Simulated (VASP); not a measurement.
# Mesh, vacuum, cutoff and functional for Na(111), part 4 of 6

How far does the level below the vacuum of Na(111) depend on the numerical settings, and how far on the functional?

VASP 6.6.1, plane waves and PAW; the level of theory is named at each step.

So far. Step 5 (Another mesh, mesh points along a 9, k-mesh 9×9×1): Against the base run its depth below the vacuum changes by +0.10 eV and the energy by -1.9 meV an atom. Step 9 (Another vacuum, vacuum width 24): Against the base run its depth below the vacuum changes by +0.00 eV and the energy by +0.0 meV an atom.

### 11. A lower cutoff, ENCUT 210

Level of this step: PBE; plane waves and PAW (Na) (VASP).

A lower cutoff is cheaper, and the test is whether a potential difference survives it better than the total energy.

INCAR reads:

```
SYSTEM = Na
PREC = Normal
ENCUT = 210
EDIFF = 1E-06
NELM = 120
ISMEAR = 1
SIGMA = 0.1
LREAL = .FALSE.
ALGO = Normal
GGA = PE
NBANDS = 16
LORBIT = 11
LWAVE = .FALSE.
LCHARG = .FALSE.
KPAR = 4
IDIPOL = 3
LDIPOL = .TRUE.
DIPOL = 0.5 0.5 0.5
LVHAR = .TRUE.
LVACPOTAV = .TRUE.
```

POSCAR reads:

```
Na
1.0
    5.9821233688      0.0000000000      0.0000000000
    2.9910616844      5.1806708060      0.0000000000
    0.0000000000      0.0000000000     30.2109581934
Na
11
Direct
    0.6666666667      0.6666666667      0.2979051489
    0.0000000000      0.0000000000      0.3383241191
    0.3333333333      0.3333333333      0.3787430894
    0.6666666667      0.6666666667      0.4191620596
    0.0000000000      0.0000000000      0.4595810298
    0.3333333333      0.3333333333      0.5000000000
    0.6666666667      0.6666666667      0.5404189702
    0.0000000000      0.0000000000      0.5808379404
    0.3333333333      0.3333333333      0.6212569106
    0.6666666667      0.6666666667      0.6616758809
    0.0000000000      0.0000000000      0.7020948511
```

KPOINTS reads:

```
Automatic mesh
0
Gamma
6 6 1
0 0 0
```

PAW data sets: Na (PBE family, release 64).

The run is started by

```sh
> mpirun -np 4 vasp_std
```

The log of the run:

```text
[... set-up lines as in an earlier step ...]
 entering main loop
       N       E                     dE             d eps       ncg     rms          rms(c)
DAV:   1    -0.376687916181E+01   -0.37669E+01   -0.12750E+03   224   0.178E+02
DAV:   2    -0.134263801163E+02   -0.96595E+01   -0.89662E+01   296   0.322E+01
DAV:   3    -0.139351346710E+02   -0.50875E+00   -0.50382E+00   296   0.803E+00
DAV:   4    -0.139634319788E+02   -0.28297E-01   -0.28284E-01   368   0.202E+00
[...]
DAV:  19    -0.133530963018E+02   -0.66692E-05   -0.50257E-07   248   0.159E-03    0.416E-04
DAV:  20    -0.133531036573E+02   -0.73555E-05   -0.47152E-07   232   0.134E-03    0.780E-05
DAV:  21    -0.133531040973E+02   -0.43998E-06   -0.28014E-08   264   0.554E-04
 [... a notice as in an earlier step ...]

   1 F= -.13353104E+02 E0= -.13354610E+02  d E =0.451719E-02
```

Elapsed: 13 s, on 4 MPI ranks of Intel Xeon Platinum 8259CL at 2.50GHz (Skylake/Cascade Lake), shared host; peak memory 0.89 GiB.

From OUTCAR (step 11):

```text
  Total       -0.8692555     -0.8692555     -1.2848441      0.0000000      0.0000000      0.0000000
  in kB       -1.4874836     -1.4874836     -2.1986453      0.0000000      0.0000000      0.0000000
  external PRESSURE =      -1.7245375 kB  Pullay stress =       0.0000000 kB

 POSITION                                       TOTAL-FORCE (eV/Angst)
 -----------------------------------------------------------------------------------
      5.98212      3.45378      9.00000        -0.000000     -0.000000      0.099663
      0.00000      0.00000     10.22110         0.000000      0.000000      0.065510
      2.99106      1.72689     11.44219        -0.000000     -0.000000     -0.059112
      5.98212      3.45378     12.66329        -0.000000     -0.000000     -0.028689
      0.00000      0.00000     13.88438         0.000000      0.000000     -0.001185
      2.99106      1.72689     15.10548        -0.000000     -0.000000      0.000000
      5.98212      3.45378     16.32657        -0.000000     -0.000000      0.001185
      0.00000      0.00000     17.54767        -0.000000     -0.000000      0.028689
      2.99106      1.72689     18.76877        -0.000000     -0.000000      0.059112
      5.98212      3.45378     19.98986        -0.000000     -0.000000     -0.065510
      0.00000      0.00000     21.21096         0.000000      0.000000     -0.099663
 -----------------------------------------------------------------------------------
    total drift:                                0.000000      0.000000     -0.000000

  FREE ENERGIE OF THE ION-ELECTRON SYSTEM (eV)
  ---------------------------------------------------
  free  energy   TOTEN  =       -13.3531040973 eV

  energy  without entropy=      -13.3576212837  energy(sigma->0) =      -13.35460983

[... 1 part as in an earlier step ...]

[... 2 further parts left out ...]
[key lines of the parts left out:]
E-fermi :  -1.0652
```

Numbers from this step:

| Property | Result |
| --- | --- |
| energy at zero smearing | -13.35 eV |
| Fermi energy | -1.065 eV |
| vacuum levels | 1.404, 1.404 eV |
| work functions of the upper and lower face | 2.469, 2.469 eV |
| highest filled level below the vacuum | 2.469 eV |

Against the base run its depth below the vacuum changes by +0.00 eV and the energy by +0.0 meV an atom.

### 12. A lower cutoff, ENCUT 280

Edit INCAR of step 11 so:

```diff
@@ -2,3 +2,3 @@
 PREC = Normal
-ENCUT = 210
+ENCUT = 280
 EDIFF = 1E-06
```

POSCAR is that of step 11.

KPOINTS is that of step 11.

The run is started by

```sh
> mpirun -np 4 vasp_std
```

The log of the run:

```text
[... set-up lines as in an earlier step ...]
 entering main loop
       N       E                     dE             d eps       ncg     rms          rms(c)
DAV:   1    -0.155240536157E+01   -0.15524E+01   -0.13656E+03   224   0.216E+02
DAV:   2    -0.133092473982E+02   -0.11757E+02   -0.10775E+02   312   0.351E+01
DAV:   3    -0.139317156086E+02   -0.62247E+00   -0.60953E+00   296   0.920E+00
DAV:   4    -0.139630754574E+02   -0.31360E-01   -0.31332E-01   352   0.214E+00
[...]
DAV:  15    -0.133532869441E+02    0.18789E-05   -0.13490E-05   312   0.121E-02    0.301E-03
DAV:  16    -0.133533283815E+02   -0.41437E-04   -0.21665E-05   272   0.104E-02    0.113E-03
DAV:  17    -0.133533280433E+02    0.33819E-06   -0.24495E-06   264   0.434E-03
 [... a notice as in an earlier step ...]

   1 F= -.13353328E+02 E0= -.13354832E+02  d E =0.451060E-02
```

It took 13 s on 4 MPI ranks; peak memory 1.1 GiB; 48 s of CPU time.

OUTCAR, selected parts (step 12):

```text
  Total       -0.8607283     -0.8607283     -1.2747920     -0.0000000      0.0000000     -0.0000000
  in kB       -1.4728917     -1.4728917     -2.1814439     -0.0000000      0.0000000     -0.0000000
  external PRESSURE =      -1.7090758 kB  Pullay stress =       0.0000000 kB

 POSITION                                       TOTAL-FORCE (eV/Angst)
 -----------------------------------------------------------------------------------
      5.98212      3.45378      9.00000        -0.000000     -0.000000      0.099372
      0.00000      0.00000     10.22110        -0.000000     -0.000000      0.065691
      2.99106      1.72689     11.44219        -0.000000      0.000000     -0.059124
      5.98212      3.45378     12.66329         0.000000     -0.000000     -0.028940
      0.00000      0.00000     13.88438        -0.000000     -0.000000     -0.001003
      2.99106      1.72689     15.10548        -0.000000     -0.000000      0.000000
      5.98212      3.45378     16.32657        -0.000000      0.000000      0.001003
      0.00000      0.00000     17.54767        -0.000000     -0.000000      0.028940
      2.99106      1.72689     18.76877         0.000000     -0.000000      0.059124
      5.98212      3.45378     19.98986         0.000000     -0.000000     -0.065691
      0.00000      0.00000     21.21096         0.000000     -0.000000     -0.099372
 -----------------------------------------------------------------------------------
    total drift:                                0.000000      0.000000     -0.000000

  FREE ENERGIE OF THE ION-ELECTRON SYSTEM (eV)
  ---------------------------------------------------
  free  energy   TOTEN  =       -13.3533280433 eV

  energy  without entropy=      -13.3578386417  energy(sigma->0) =      -13.35483158

[... 1 part as in an earlier step ...]

[... 2 further parts left out ...]
[key lines of the parts left out:]
E-fermi :  -1.0666
```

Numbers from this step:

```
electronic cycles                          : 17
Fermi energy                               : -1.067 eV
vacuum levels                              : 1.399, 1.399 eV
work functions of the upper and lower face : 2.466, 2.466 eV
highest filled level below the vacuum      : 2.466 eV
```

Against the base run its depth below the vacuum changes by -0.00 eV and the energy by +0.0 meV an atom.

### 13. Another smearing width, SIGMA 0.02

The width trades sharpness at the Fermi level against the mesh needed.

Edit INCAR of step 12 so:

```diff
@@ -2,3 +2,3 @@
 PREC = Normal
-ENCUT = 280
+ENCUT = 350
 EDIFF = 1E-06
@@ -6,3 +6,3 @@
 ISMEAR = 1
-SIGMA = 0.1
+SIGMA = 0.02
 LREAL = .FALSE.
```

POSCAR is that of step 12.

KPOINTS is that of step 12.

The run is started by

```sh
> mpirun -np 4 vasp_std
```

The log of the run:

```text
[... set-up lines as in an earlier step ...]
 entering main loop
       N       E                     dE             d eps       ncg     rms          rms(c)
DAV:   1    -0.904640232347E+00   -0.90464E+00   -0.14932E+03   224   0.254E+02
DAV:   2    -0.133268735026E+02   -0.12422E+02   -0.11424E+02   312   0.381E+01
DAV:   3    -0.139229608454E+02   -0.59609E+00   -0.58892E+00   304   0.930E+00
DAV:   4    -0.139543937446E+02   -0.31433E-01   -0.31399E-01   368   0.218E+00
[...]
DAV:  19    -0.133499935012E+02   -0.48735E-05   -0.23387E-07   256   0.116E-03    0.372E-04
DAV:  20    -0.133500020363E+02   -0.85352E-05   -0.44600E-07   232   0.109E-03    0.980E-05
DAV:  21    -0.133500021654E+02   -0.12904E-06   -0.11621E-08   256   0.387E-04
 [... a notice as in an earlier step ...]

   1 F= -.13350002E+02 E0= -.13349453E+02  d E =-.164718E-02
```

Elapsed: 26 s, on 4 MPI ranks; peak memory 1.3 GiB; 97 s of CPU time.

Parts of OUTCAR (step 13):

```text
  Total       -0.8689967     -0.8689967     -1.2662981      0.0000000     -0.0000000      0.0000000
  in kB       -1.4870408     -1.4870408     -2.1669090      0.0000000     -0.0000000      0.0000000
  external PRESSURE =      -1.7136635 kB  Pullay stress =       0.0000000 kB

 POSITION                                       TOTAL-FORCE (eV/Angst)
 -----------------------------------------------------------------------------------
      5.98212      3.45378      9.00000         0.000000      0.000000      0.097869
      0.00000      0.00000     10.22110         0.000000      0.000000      0.065682
      2.99106      1.72689     11.44219        -0.000000     -0.000000     -0.058518
      5.98212      3.45378     12.66329        -0.000000      0.000000     -0.027648
      0.00000      0.00000     13.88438         0.000000      0.000000     -0.001511
      2.99106      1.72689     15.10548         0.000000     -0.000000     -0.000000
      5.98212      3.45378     16.32657        -0.000000     -0.000000      0.001511
      0.00000      0.00000     17.54767         0.000000      0.000000      0.027648
      2.99106      1.72689     18.76877         0.000000      0.000000      0.058518
      5.98212      3.45378     19.98986        -0.000000     -0.000000     -0.065682
      0.00000      0.00000     21.21096        -0.000000      0.000000     -0.097869
 -----------------------------------------------------------------------------------
    total drift:                                0.000000      0.000000     -0.000000

  FREE ENERGIE OF THE ION-ELECTRON SYSTEM (eV)
  ---------------------------------------------------
  free  energy   TOTEN  =       -13.3500021654 eV

  energy  without entropy=      -13.3483549853  energy(sigma->0) =      -13.34945311

[... 2 parts as in an earlier step ...]

[... 1 further part left out ...]
[key lines of the parts left out:]
E-fermi :  -1.0574
```

This step gave:

| Quantity | Value |
| --- | --- |
| electronic cycles | 21 |
| Fermi energy | -1.057 eV |
| vacuum levels | 1.41, 1.41 eV |
| work functions of the upper and lower face | 2.467, 2.467 eV |
| highest filled level below the vacuum | 2.467 eV |

Against the base run its depth below the vacuum changes by -0.00 eV and the energy by +0.5 meV an atom.

### 14. Another smearing width, SIGMA 0.4

Edit INCAR of step 13 so:

```diff
@@ -6,3 +6,3 @@
 ISMEAR = 1
-SIGMA = 0.02
+SIGMA = 0.4
 LREAL = .FALSE.
```

POSCAR is that of step 13.

KPOINTS is that of step 13.

The run is started by

```sh
> mpirun -np 4 vasp_std
```

The log of the run:

```text
[... set-up lines as in an earlier step ...]
 entering main loop
       N       E                     dE             d eps       ncg     rms          rms(c)
DAV:   1    -0.904362931021E+00   -0.90436E+00   -0.14932E+03   224   0.254E+02
DAV:   2    -0.133262323805E+02   -0.12422E+02   -0.11405E+02   312   0.381E+01
DAV:   3    -0.139335982219E+02   -0.60737E+00   -0.59694E+00   304   0.933E+00
DAV:   4    -0.139653623908E+02   -0.31764E-01   -0.31754E-01   368   0.219E+00
[...]
DAV:  19    -0.133573925344E+02   -0.88868E-05   -0.72683E-07   240   0.208E-03    0.439E-04
DAV:  20    -0.133573967067E+02   -0.41723E-05   -0.50492E-07   240   0.170E-03    0.164E-04
DAV:  21    -0.133573974309E+02   -0.72424E-06   -0.61912E-08   216   0.102E-03
 [... a notice as in an earlier step ...]

   1 F= -.13357397E+02 E0= -.13349516E+02  d E =-.236446E-01
```

Run time: 26 s. Hardware: 4 MPI ranks; peak memory 1.3 GiB.

Parts of OUTCAR (step 14):

```text
  Total       -0.9871768     -0.9871768     -1.0443845     -0.0000000      0.0000000      0.0000000
  in kB       -1.6892724     -1.6892724     -1.7871671     -0.0000000      0.0000000      0.0000000
  external PRESSURE =      -1.7219039 kB  Pullay stress =       0.0000000 kB

 POSITION                                       TOTAL-FORCE (eV/Angst)
 -----------------------------------------------------------------------------------
      5.98212      3.45378      9.00000        -0.000000     -0.000000      0.087106
      0.00000      0.00000     10.22110        -0.000000     -0.000000      0.052654
      2.99106      1.72689     11.44219         0.000000      0.000000     -0.060971
      5.98212      3.45378     12.66329         0.000000      0.000000     -0.020131
      0.00000      0.00000     13.88438         0.000000      0.000000      0.005802
      2.99106      1.72689     15.10548        -0.000000     -0.000000     -0.000000
      5.98212      3.45378     16.32657        -0.000000     -0.000000     -0.005802
      0.00000      0.00000     17.54767        -0.000000     -0.000000      0.020131
      2.99106      1.72689     18.76877        -0.000000      0.000000      0.060971
      5.98212      3.45378     19.98986         0.000000      0.000000     -0.052654
      0.00000      0.00000     21.21096         0.000000      0.000000     -0.087106
 -----------------------------------------------------------------------------------
    total drift:                                0.000000      0.000000      0.000000

  FREE ENERGIE OF THE ION-ELECTRON SYSTEM (eV)
  ---------------------------------------------------
  free  energy   TOTEN  =       -13.3573974309 eV

  energy  without entropy=      -13.3337528020  energy(sigma->0) =      -13.34951589

[... 2 parts as in an earlier step ...]

[... 1 further part left out ...]
[key lines of the parts left out:]
E-fermi :  -1.1339
```

Numbers from this step:

```yaml
free_energy_toten: -13.36 eV
fermi_energy: -1.134 eV
vacuum_levels: 1.422, 1.422 eV
work_functions_of_the_upper_and_lower_face: 2.556, 2.556 eV
highest_filled_level_below_the_vacuum: 2.556 eV
```

Against the base run its depth below the vacuum changes by +0.09 eV and the energy by +0.5 meV an atom.

### 15. Cost and result by level

Times are for 4 MPI ranks of Intel Xeon Platinum 8259CL at 2.50GHz (Skylake/Cascade Lake), shared host. Results by setting:

| no. | run | electronic cycles | cutoff used less the lowest (eV) | pressure (GPa) | highest filled level below the vacuum (eV) | time | memory (GiB) |
| --- | --- | --- | --- | --- | --- | --- | --- |
| 1 | base run | 21 | 140 | -0.1707 | 2.469 | 28 s | 1.3 |
| 2 | series over the cutoff | 21 | 0 | -0.1725 | 2.469 | 13 s | 0.89 |
| 3 | series over the cutoff | 17 | 70 | -0.1709 | 2.466 | 13 s | 1.1 |
| 4 | series over the smearing | 21 | 140 | -0.1714 | 2.467 | 26 s | 1.3 |
| 5 | series over the smearing | 21 | 140 | -0.1722 | 2.556 | 26 s | 1.3 |

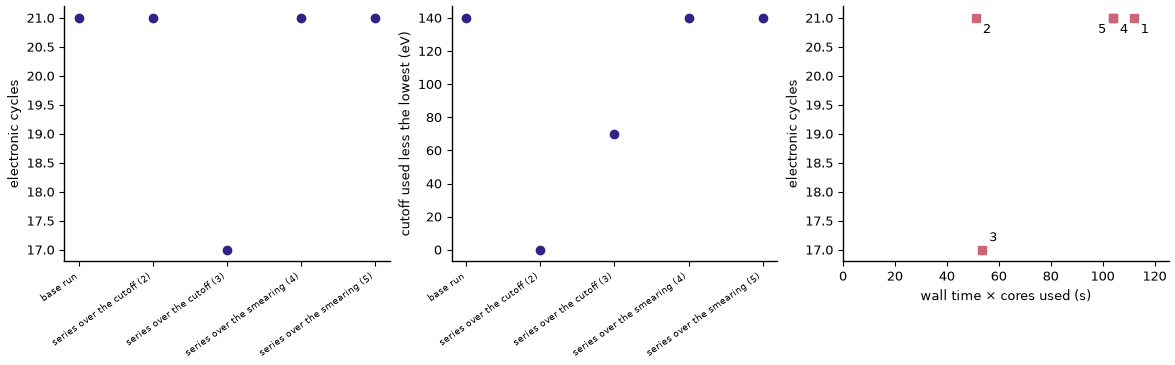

The series as plots; the last panel sets the first result against cost, with the runs numbered as in the table.

[end of part 4 of 6]

[Lines on the potential files, build, host, timing and source positions are cut from VASP's logs without a mark.]

[Logs are printed without paths, hosts, clocks, repeated set-up lines and the standing remarks that a program may print on its own settings, such as how far it seeks lower states.]

[Hosts, paths, dates, database ids (printed as entryN), source tags and the programs' standing remarks are cut or masked in the printed files.]

[Runs that stopped without an error message from VASP are left out.]

[In band tables of VASP the shares of atoms and orbitals are scaled to a sum of 1 inside the atoms' spheres.]
